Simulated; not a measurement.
**Run report: Ca7Ti8O23, single-point calculation**

- system: Ca7Ti8O23 (defect cell, 38 atoms in the cell)
- method: DFT, HSE06, PAW, plane waves (unnamed code)

Figures and captions count atoms from 1; the log counts them from 0 in places.

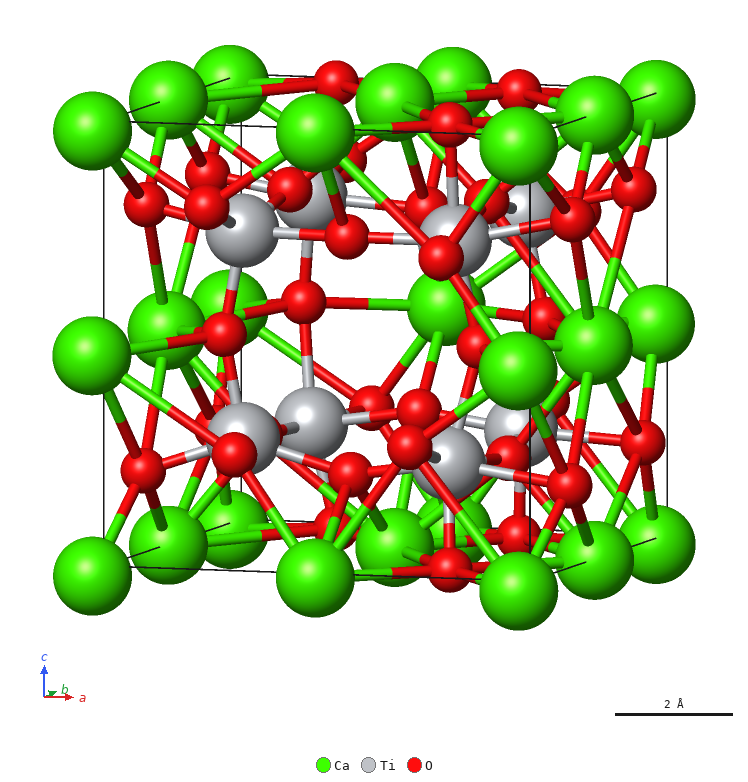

**Figure 1.** The structure (ball-and-stick view of the cell of the calculation, seen slightly off an axis).

### Key numbers

| quantity | value |
| --- | --- |
| outcome | converged |
| electrons treated | 304 |
| free energy | −45825.0706 eV |
| Fermi energy | 9.320 eV |
| largest force (length of the vector) | 0.335 eV/Å |
| hardware | 8 threads of Intel Xeon @ 2.50GHz, 14 GiB of memory available, shared host |
| wall time | 61 s (CPU time 7.3 min) |
| peak memory | 2 GiB |

The k-point mesh is coarse for a cell of this size, so the results may not be converged.

### Input
```yaml
crystal:
  lattice:
    - [7.682614, 0.000000, 0.000000]
    - [0.000000, 7.682614, 0.000000]
    - [0.000000, 0.000000, 7.682614]
  atoms:
    - { symbol: Ca, position: [0.975006, 0.995775, 0.976917] }
    - { symbol: Ca, position: [0.973266, 0.995892, 0.471910] }
    - { symbol: Ca, position: [0.992802, 0.492989, 0.994702] }
    - { symbol: Ca, position: [0.987200, 0.500527, 0.476564] }
    - { symbol: Ca, position: [0.497684, 0.996073, 0.990199] }
    - { symbol: Ca, position: [0.493737, 0.961056, 0.499118] }
    - { symbol: Ca, position: [0.512134, 0.529477, 0.003447] }
    - { symbol: Ti, position: [0.246824, 0.247526, 0.267596] }
    - { symbol: Ti, position: [0.244743, 0.249756, 0.735481] }
    - { symbol: Ti, position: [0.244945, 0.749018, 0.249369] }
    - { symbol: Ti, position: [0.247128, 0.739104, 0.760476] }
    - { symbol: Ti, position: [0.727961, 0.250174, 0.229403] }
    - { symbol: Ti, position: [0.743888, 0.246727, 0.730139] }
    - { symbol: Ti, position: [0.738850, 0.746557, 0.250281] }
    - { symbol: Ti, position: [0.747440, 0.740764, 0.743449] }
    - { symbol: O, position: [0.204164, 0.242176, 0.502095] }
    - { symbol: O, position: [0.301962, 0.753673, 0.015995] }
    - { symbol: O, position: [0.219822, 0.772739, 0.519590] }
    - { symbol: O, position: [0.745205, 0.207536, 0.994681] }
    - { symbol: O, position: [0.792617, 0.274217, 0.491640] }
    - { symbol: O, position: [0.720873, 0.785932, 0.007068] }
    - { symbol: O, position: [0.799633, 0.732201, 0.504160] }
    - { symbol: O, position: [0.023564, 0.214961, 0.192526] }
    - { symbol: O, position: [0.009925, 0.280045, 0.783085] }
    - { symbol: O, position: [0.006601, 0.800603, 0.227047] }
    - { symbol: O, position: [0.008557, 0.729283, 0.803580] }
    - { symbol: O, position: [0.486639, 0.288263, 0.191435] }
    - { symbol: O, position: [0.502190, 0.214397, 0.733920] }
    - { symbol: O, position: [0.506931, 0.723567, 0.288735] }
    - { symbol: O, position: [0.506506, 0.783411, 0.736609] }
    - { symbol: O, position: [0.303407, 0.009927, 0.258951] }
    - { symbol: O, position: [0.235758, 0.018741, 0.812333] }
    - { symbol: O, position: [0.204747, 0.502682, 0.248028] }
    - { symbol: O, position: [0.278167, 0.491810, 0.803486] }
    - { symbol: O, position: [0.715022, 0.009407, 0.290028] }
    - { symbol: O, position: [0.791093, 0.001349, 0.718649] }
    - { symbol: O, position: [0.788125, 0.500845, 0.216372] }
    - { symbol: O, position: [0.736851, 0.501331, 0.791158] }
  symmetry: { detect: false }
kpoints:
  mp_grid: { grid: [1, 1, 1], shift: [0.25, 0.25, 0.25] }
hamiltonian:
  xc: hse06
scf:
  occupations: { method: fermi_dirac, width: 0.01 }
output:
  forces: true
  eigenvalues: true
  populations: true
  eigenstates: { kpoints: [[0.25, 0.25, 0.25]], e_range: [-6.0, 6.0], localisation: true }
```

Command:
```bash
dft run in.yaml --threads 8 --pin off --max-ram 13300MiB --runs-dir r --events-out ev --progress --plain
```

### Output
```
Pseudopotentials: kind: paw
Functional definition: HSE06
  parameter a = 0.25
  parameter omega = 0.11/bohr
  exchange = pbe_x - a*pbe_x_sr(omega) + a*exact_x_sr(omega)
  correlation = pbe_c
Crystal: 38 atoms, lattice volume = 453.448 Å³
Basis set: ecut = 420 eV, 8829 PW (Γ), exchange–correlation on 108×108×108 points (8 copies of the dense FFT grid, shifted against one another)
Bands: 190, of which v1, the nominal top of the filled ones, is band 152 counted from 1 (151 counted from 0)
Symmetry: 1 space group operations
k-points: 1
Non-local potential: Ca, projectors of the file, l = 0: 3, l = 1: 2, l = 2: 2
Non-local potential: Ti, projectors of the file, l = 0: 3, l = 1: 2, l = 2: 3, l = 3: 1
Non-local potential: O, projectors of the file, l = 0: 2, l = 1: 2, l = 2: 1
PAW form: soft (Blöchl's): semilocal exchange-correlation on the pseudo side does not see the compensation charge
PAW frozen core: Ca, regenerated for the run's functional, and the local potential with it (the file was generated under x = pbe(κ = 0.804, μ = 0.2195149727645171), c = pbe(β = 0.06672455060314922))
PAW frozen core: Ti, regenerated for the run's functional, and the local potential with it (the file was generated under x = pbe(κ = 0.804, μ = 0.2195149727645171), c = pbe(β = 0.06672455060314922))
PAW frozen core: O, regenerated for the run's functional, and the local potential with it (the file was generated under x = pbe(κ = 0.804, μ = 0.2195149727645171), c = pbe(β = 0.06672455060314922))
PAW one-centre angular grid: Ca, 110 points (default); XC on 64 Gauss nodes
PAW one-centre angular grid: Ti, 590 points (default); XC on 64 Gauss nodes
PAW one-centre angular grid: O, 110 points (default); XC on 96 Gauss nodes
Initial density: superposition of atomic densities (neutral atoms: chi_scale 0, normalization atom), corrected by the library's trained network
Initial wavefunctions: pseudopotential atomic-orbital guess
Functional: x = pbe(κ = 0.804, μ = 0.2195149727645171), c = pbe(β = 0.06672455060314922), warm-up for x = pbe(κ = 0.804, μ = 0.2195149727645171) + 0.25 (exact − pbe) at short range (hse, ω = 0.20786987370883472 Å⁻¹), c = pbe(β = 0.06672455060314922); HSE06 as pw.x's `hse` composes it (authors' and Libxc's form: `xc: wpbeh`)
SCF iter   1: F=—  HF=-45826.736927 eV  |F-HF|=—  |Δ(HF+E_count)|=         —  Δρ=2.81e-3  dr2=3.74e-2  ethr=1.77e-3  ⟨swp⟩=20.0  Hψ=921  notcnv=1
preconditioner: auto → none  [insulator: Δε(μ)=2.942 eV  Ē_g=12.705 eV  σ=0.010 eV  W_gap=1.00  n_scr=122 (ndim 8)  ℏωp=26.2 eV  f_vac=0.043  D(μ)=0.00/eV (n_scr^D=0)]
SCF iter   2: F=—  HF=-45826.753127 eV  |F-HF|=—  |Δ(HF+E_count)|=   1.62e-2  Δρ=3.18e-3  dr2=5.62e-2  ethr=1.23e-5  ⟨swp⟩=9.0  Hψ=728  notcnv=0
SCF iter   3: F=—  HF=-45826.745057 eV  |F-HF|=—  |Δ(HF+E_count)|=   8.07e-3  Δρ=1.20e-3  dr2=6.68e-3  ethr=1.23e-5  ⟨swp⟩=10.0  Hψ=558  notcnv=0
SCF iter   4: F=—  HF=-45826.745737 eV  |F-HF|=—  |Δ(HF+E_count)|=   6.81e-4  Δρ=6.55e-4  dr2=2.50e-3  ethr=2.20e-6  ⟨swp⟩=10.0  Hψ=531  notcnv=0  defer=1
iter 5 solved again at ethr=5.71e-8 eV; its pass at ethr=8.22e-7 eV (dr2=1.73e-4 eV) is discarded
SCF iter   5: F=-45826.745692 eV  HF=-45826.745688 eV  |F-HF|=3.59e-6  |Δ(HF+E_count)|=   4.91e-5  Δρ=2.31e-4  dr2=1.76e-4  ethr=5.71e-8  ⟨swp⟩=3.0  Hψ=826  notcnv=0
SCF 1 stopped early in 5 iterations: F = -45826.745692 eV  dr2 = 1.76e-4
  greatest PAW one-centre occupation: 0.999 electrons in one spin orbital (limit 2), on the Ti atom at site 9 (counted from 0), in its partial waves of l = 0
Initial density: handed on by an earlier stage of this run
Initial wavefunctions: those handed on with the density
Functional: x = pbe(κ = 0.804, μ = 0.2195149727645171) + 0.25 (exact − pbe) at short range (hse, ω = 0.20786987370883472 Å⁻¹), c = pbe(β = 0.06672455060314922); HSE06 as pw.x's `hse` composes it (authors' and Libxc's form: `xc: wpbeh`)
Exchange kernel: α = 0.2500, screened, ω = 0.2079 Å⁻¹, Wigner–Seitz truncation, v(0) = 752.4712 eV·Å³, q-mesh 1×1×1, nearest image of the exchange supercell L = 7.68 Å, pair-density grid 40×40×40, without the augmentation charges, whose exchange is taken in its separable form (sized by the pseudopotential files, 54×54×54 at the most)
Frozen-core exchange: fock
SCF iter   1: F=—  HF=-45826.223082 eV  |F-HF|=—  |Δ(HF+E_count)|=         —  Δρ=2.81e-2  dr2=5.33e0  ethr=5.80e-7  ⟨swp⟩=12.0  Hψ=1123  notcnv=0
preconditioner: auto → none  [insulator: Δε(μ)=5.305 eV  Ē_g=15.669 eV  σ=0.010 eV  W_gap=1.00  n_scr=122 (ndim 8)  ℏωp=26.2 eV  f_vac=0.044  D(μ)=0.00/eV (n_scr^D=0)]
SCF iter   2: F=—  HF=-45825.838286 eV  |F-HF|=—  |Δ(HF+E_count)|=   3.85e-1  Δρ=3.14e-2  dr2=4.89e0  ethr=5.80e-7  ⟨swp⟩=7.0  Hψ=1078  notcnv=0  defer=38
SCF iter   3: F=—  HF=-45824.872107 eV  |F-HF|=—  |Δ(HF+E_count)|=   9.66e-1  Δρ=4.37e-3  dr2=1.13e-1  ethr=5.80e-7  ⟨swp⟩=9.0  Hψ=945  notcnv=0
SCF iter   4: F=—  HF=-45825.091531 eV  |F-HF|=—  |Δ(HF+E_count)|=   2.19e-1  Δρ=3.48e-3  dr2=7.67e-2  ethr=5.80e-7  ⟨swp⟩=5.0  Hψ=833  notcnv=0
SCF iter   5: F=—  HF=-45825.074528 eV  |F-HF|=—  |Δ(HF+E_count)|=   1.70e-2  Δρ=1.43e-3  dr2=1.42e-2  ethr=5.80e-7  ⟨swp⟩=5.0  Hψ=762  notcnv=0
SCF iter   6: F=—  HF=-45825.072191 eV  |F-HF|=—  |Δ(HF+E_count)|=   2.34e-3  Δρ=5.49e-4  dr2=9.87e-4  ethr=5.80e-7  ⟨swp⟩=4.0  Hψ=593  notcnv=0
SCF iter   7: F=—  HF=-45825.075871 eV  |F-HF|=—  |Δ(HF+E_count)|=   3.68e-3  Δρ=4.96e-4  dr2=1.07e-3  ethr=2.15e-7  ⟨swp⟩=5.0  Hψ=647  notcnv=0
SCF iter   8: F=-45825.075546 eV  HF=-45825.075611 eV  |F-HF|=6.48e-5  |Δ(HF+E_count)|=   2.59e-4  Δρ=1.14e-4  dr2=7.17e-5  ethr=2.15e-7  ⟨swp⟩=3.0  Hψ=466  notcnv=0
SCF 2 stopped early in 8 iterations: F = -45825.075546 eV  dr2 = 7.17e-5
  Residual-converged pass: ⟨swp⟩=4.0  Hψ=594  notcnv=0  max |occ|·‖R‖ = 4.8e-6 eV (tolerance 6.7e-6 eV)  dr2=7.19e-5  dr2_onsite=4.35e-6  max |Δocc| = 0.0e0
  greatest PAW one-centre occupation: 1.000 electrons in one spin orbital (limit 2), on the Ti atom at site 9 (counted from 0), in its partial waves of l = 0
hybrid outer 1: dexx = +2.560e-1 eV, tail = 4.36e-4 eV
SCF iter   1: F=—  HF=-45825.070585 eV  |F-HF|=—  |Δ(HF+E_count)|=         —  Δρ=8.63e-5  dr2=1.76e-5  ethr=7.17e-7  ⟨swp⟩=9.0  Hψ=490  notcnv=0
preconditioner: auto → none  [insulator: Δε(μ)=4.541 eV  Ē_g=15.031 eV  σ=0.010 eV  W_gap=1.00  n_scr=122 (ndim 8)  ℏωp=26.2 eV  f_vac=0.047  D(μ)=0.00/eV (n_scr^D=0)]
SCF iter   2: F=—  HF=-45825.070584 eV  |F-HF|=—  |Δ(HF+E_count)|=   1.79e-6  Δρ=3.50e-5  dr2=3.45e-6  ethr=4.70e-9  ⟨swp⟩=4.0  Hψ=431  notcnv=0
SCF iter   3: F=—  HF=-45825.070593 eV  |F-HF|=—  |Δ(HF+E_count)|=   9.57e-6  Δρ=2.99e-5  dr2=5.86e-6  ethr=7.88e-10  ⟨swp⟩=6.0  Hψ=610  notcnv=0
SCF iter   4: F=—  HF=-45825.070593 eV  |F-HF|=—  |Δ(HF+E_count)|=   1.81e-8  Δρ=2.77e-5  dr2=5.81e-6  ethr=7.88e-10  ⟨swp⟩=4.0  Hψ=521  notcnv=0
SCF iter   5: F=—  HF=-45825.070592 eV  |F-HF|=—  |Δ(HF+E_count)|=   1.20e-6  Δρ=7.37e-6  dr2=4.00e-7  ethr=7.88e-10  ⟨swp⟩=3.0  Hψ=387  notcnv=0
SCF iter   6: F=—  HF=-45825.070592 eV  |F-HF|=—  |Δ(HF+E_count)|=   6.65e-8  Δρ=1.71e-6  dr2=2.75e-8  ethr=1.12e-10  ⟨swp⟩=3.0  Hψ=427  notcnv=0
SCF iter   7: F=—  HF=-45825.070592 eV  |F-HF|=—  |Δ(HF+E_count)|=   1.56e-7  Δρ=2.18e-6  dr2=1.73e-8  ethr=7.73e-12 (applied; sched 5.21e-12)  ⟨swp⟩=7.0  Hψ=652  notcnv=0
SCF iter   8: F=-45825.070592 eV  HF=-45825.070592 eV  |F-HF|=5.24e-10  |Δ(HF+E_count)|=   3.89e-9  Δρ=7.93e-7  dr2=2.34e-9  ethr=5.21e-12  ⟨swp⟩=3.0  Hψ=385  notcnv=0
SCF 3 converged in 8 iterations: F = -45825.070592 eV  dr2 = 2.34e-9
  Residual-converged pass: ⟨swp⟩=2.0  Hψ=342  notcnv=0  max |occ|·‖R‖ = 1.7e-6 eV (tolerance 1.9e-6 eV)  dr2=2.31e-9  dr2_onsite=1.77e-10  max |Δocc| = 0.0e0
```

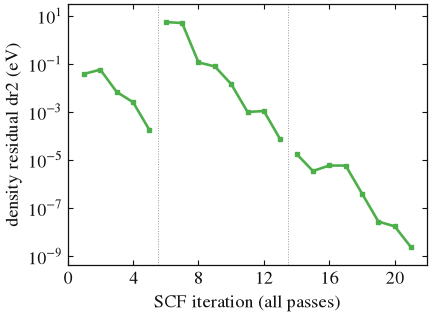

**Figure 2.** Convergence of the self-consistent field: density residual dr2 against the SCF iteration. The run starts with a semilocal functional; after that each stretch between dotted lines is one SCF of the hybrid functional between two exact rebuilds of the exchange operator by the outer loop. Early passes are stopped at a loose threshold. The passes take 5, 8 and 8 iterations.

```
hybrid outer 2: dexx = +1.023e-5 eV, tail = 5.66e-8 eV, Δε = 4.81e-3 eV (about 6.30e-5 eV left of the loop's levels), ΔF = 7.11e-3 eV/Å (tail 5.78e-4)
NSCF: frozen V_eff on 1 k-points
hybrid SCF converged: 2 outer / 16 inner (+5 warm-up), last move |dexx| = 1.02e-5 eV, tail = 5.66e-8 eV
Stability not checked: this state was not tested for a lower state beside it, because the functional holds exact exchange (a hybrid, or Hartree-Fock), whose exchange loop this test does not read (fock_operator; see scf.lower_state_search)
Free energy (F): -45825.070592 eV
Harris-Foulkes:  -45825.070592 eV  (|F-HF|=5.24e-10)
Internal energy: -45825.070592 eV  (E = F + TS)
E sigma→0 (E₀):  -45825.070592 eV
Fermi energy:    9.320052 eV
--- Per-component energies (eV) ---
  E_band       = -3040.503641
  E_kinetic    = 8201.339851
  E_local      = -20343.270678  (includes V_loc(G=0)·N_el)
  E_nonlocal   = 1514.588956
  E_hartree    = 7599.321948
  E_xc         = -2781.294150
  E_vxc        = -3482.801944  (∫ρ·V_xc dr)
  E_exx        = -966.816594  (= α·E_x^exact, valence–valence)
  E_paw        = -17717.057970  (= ΣΔE_a)
  E_vpaw       = -2195.426380  (= ΣTr[D̂ρ^β])
  E_aug_tail   = 0.056612  (compensation charges beyond the density's cutoff)
  E_ewald      = -21328.884309
  E_core_change = -3.054259  (= ΣΔE_core)
  E_smearing   = -0.000000  (= −TS)
  E_closure    = 0.000001  (closes the sum)
  Σ components = -45825.070592   (vs F -45825.070592, Δ=7.28e-12)
--- Forces (eV/Å), atoms counted from 1 ---
  atom   1  Ca     0.00362130    -0.00748953     0.03999843
  atom   2  Ca     0.05030207    -0.00006427     0.03496305
  atom   3  Ca     0.00009556     0.01423975     0.02465960
  atom   4  Ca     0.01593906     0.01721615     0.05161266
  atom   5  Ca     0.02399494     0.00392425     0.00318359
  atom   6  Ca     0.00864462     0.03572375     0.02848923
  atom   7  Ca     0.00012941    -0.01625950    -0.01066786
  atom   8  Ti    -0.08323791    -0.04380865     0.09804486
  atom   9  Ti    -0.08175481     0.00283582    -0.11903264
  atom  10  Ti     0.02854139    -0.00417754    -0.09805153
  atom  11  Ti    -0.03192401     0.02162741    -0.01844054
  atom  12  Ti    -0.01775278    -0.04542254    -0.09871333
  atom  13  Ti    -0.04258629     0.01461568    -0.02643868
  atom  14  Ti    -0.16623298    -0.02595235     0.00277854
  atom  15  Ti    -0.06811652    -0.03712207    -0.04779824
  atom  16  O      0.11898457    -0.00204932     0.00741886
  atom  17  O     -0.15897416    -0.03190031     0.09021110
  atom  18  O     -0.00592036    -0.08450276     0.13973655
  atom  19  O     -0.07273158     0.09023782     0.22283911
  atom  20  O     -0.13899680    -0.04617906     0.09365919
  atom  21  O      0.04351463    -0.09187685     0.09993078
  atom  22  O     -0.11495372     0.00345106     0.06537065
  atom  23  O      0.31101174     0.06174117     0.10782311
  atom  24  O      0.21063759    -0.07264423    -0.08787022
  atom  25  O      0.13957084    -0.12923301     0.02018976
  atom  26  O      0.15440510     0.00161645    -0.11998359
  atom  27  O     -0.03548021    -0.07747647     0.10781107
  atom  28  O      0.02939231     0.02910188    -0.04383443
  atom  29  O      0.17650824     0.01866305    -0.08476977
  atom  30  O      0.06570423    -0.10200645     0.01692585
  atom  31  O     -0.12817216     0.13238252    -0.01983785
  atom  32  O     -0.00426909     0.23518945    -0.13335681
  atom  33  O      0.03919373     0.01255332    -0.02503048
  atom  34  O     -0.08281282    -0.10842487    -0.10230540
  atom  35  O      0.01987441     0.08557277    -0.10652210
  atom  36  O     -0.10096003     0.07521377    -0.00021787
  atom  37  O     -0.11409440     0.00002591     0.01247860
  atom  38  O      0.00894164     0.07077014    -0.12522514
  max |Σ_I F_I| component: 1.12e-4 eV/Å
--- Band table (eV) ---
  k-point 0: bands = ["-53.3795", "-53.3572", "-53.2704", "-53.2563", "-53.1765", "-53.1735", "-53.1556", "-53.1015", "-33.7747", "-33.5857", "-33.4815", "-33.4447", "-33.3447", "-33.2216", "-32.9816", "-28.1694", "-28.0698", "-28.0488", "-28.0353", "-28.0166", "-28.0111", "-28.0080", "-27.9791", "-27.9295", "-27.9208", "-27.8935", "-27.8881", "-27.8634", "-27.8486", "-27.8462", "-27.8350", "-27.8189", "-27.8165", "-27.8049", "-27.7861", "-27.7781", "-27.7732", "-27.7624", "-27.7288", "-13.6843",
      "-13.5752", "-13.5574", "-13.5101", "-13.4319", "-13.4046", "-13.3613", "-13.3165", "-13.2743", "-13.2353", "-13.2032", "-13.1734", "-13.1460", "-13.1071", "-13.0551", "-13.0375", "-13.0065", "-12.9365", "-12.7773", "-12.7631", "-12.7165", "-11.7067", "-11.2261", "-10.8034", "-10.7448", "-10.7194", "-10.6713", "-10.6062", "-10.5836", "-10.4922", "-10.4316", "-10.4186", "-10.3719", "-10.2986", "-10.2637", "-10.2264", "-10.1815", "-10.1214", "-10.0951", "-10.0786", "-10.0538",
      "-10.0014", "-9.9574", "-9.9079", "2.4803", "2.5971", "2.6624", "2.7359", "2.7657", "2.8289", "2.8757", "2.9297", "2.9677", "3.0183", "3.1139", "3.1692", "3.2111", "3.2346", "3.2736", "3.3538", "3.4120", "3.4322", "3.4777", "3.7037", "3.7746", "3.8330", "3.8858", "3.9438", "3.9984", "4.0507", "4.1165", "4.1937", "4.2632", "4.2936", "4.3438", "4.4061", "4.4976", "4.5604", "4.6141", "4.6451", "4.7223",
      "4.8471", "4.8772", "5.0448", "5.1346", "5.1872", "5.3296", "5.5080", "5.6021", "5.6938", "5.7350", "5.7957", "5.8826", "5.9210", "5.9991", "6.0478", "6.0595", "6.0994", "6.1468", "6.1872", "6.2207", "6.2757", "6.3225", "6.4088", "6.4440", "6.4677", "6.5589", "6.6690", "6.7232", "6.8137", "6.8857", "6.9957", "7.0502", "11.5899", "11.7297", "11.7962", "11.8209", "11.8888", "11.9589", "12.0435", "12.1309",
      "12.3149", "12.4523", "12.4931", "12.5632", "12.6432", "12.7297", "12.7814", "12.8325", "12.8522", "12.8962", "12.9660", "13.1111", "13.1460", "13.1880", "13.2277", "13.2651", "13.3610", "13.9871", "14.2456", "14.3454", "14.3892", "14.4487", "14.5547", "14.8526", "14.8855", "15.1886", "15.3748", "15.4813", "15.6160", "15.7723"]
--- Löwdin populations: 38 sites ---
  site symbol       q [e]
     0     Ca      8.2892
     1     Ca      8.2850
     2     Ca      8.2888
     3     Ca      8.2790
     4     Ca      8.2905
     5     Ca      8.2814
     6     Ca      8.2825
     7     Ti     10.5992
     8     Ti     10.5924
     9     Ti     10.5739
    10     Ti     10.5578
    11     Ti     10.5624
    12     Ti     10.5559
    13     Ti     10.6034
    14     Ti     10.5744
    15      O      6.7778
    16      O      6.8900
    17      O      6.9252
    18      O      6.8813
    19      O      6.9338
    20      O      6.9606
    21      O      6.9260
    22      O      6.9245
    23      O      6.9222
    24      O      6.9495
    25      O      6.9209
    26      O      6.8903
    27      O      6.8843
    28      O      6.8308
    29      O      6.9222
    30      O      6.9296
    31      O      6.9476
    32      O      6.9330
    33      O      6.9039
    34      O      6.9522
    35      O      6.9602
    36      O      6.9492
    37      O      6.9041
  spilling = 0.007779 (of n_electrons = 304.000000)
```

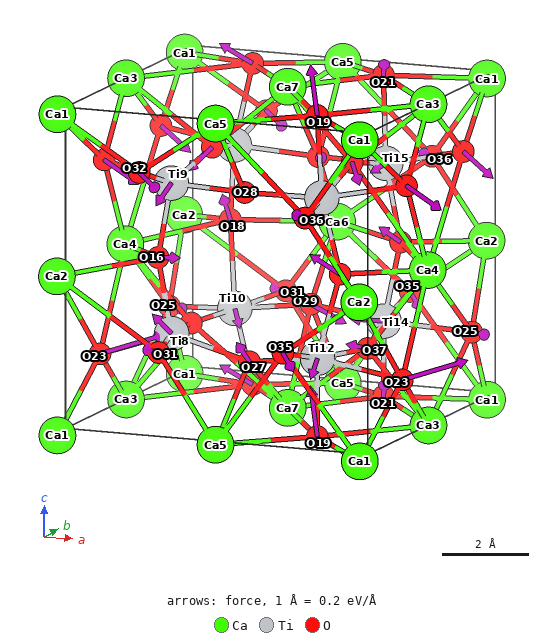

**Figure 3.** Forces on the atoms as pink arrows (ball-and-stick view of the cell of the calculation, seen slightly off an axis; atoms are numbered from 1 in the order of the input); the smallest are left out. The largest act on O23 (0.33 eV/Å); O32 (0.27 eV/Å); O19 (0.25 eV/Å); O24 (0.24 eV/Å), among others. 
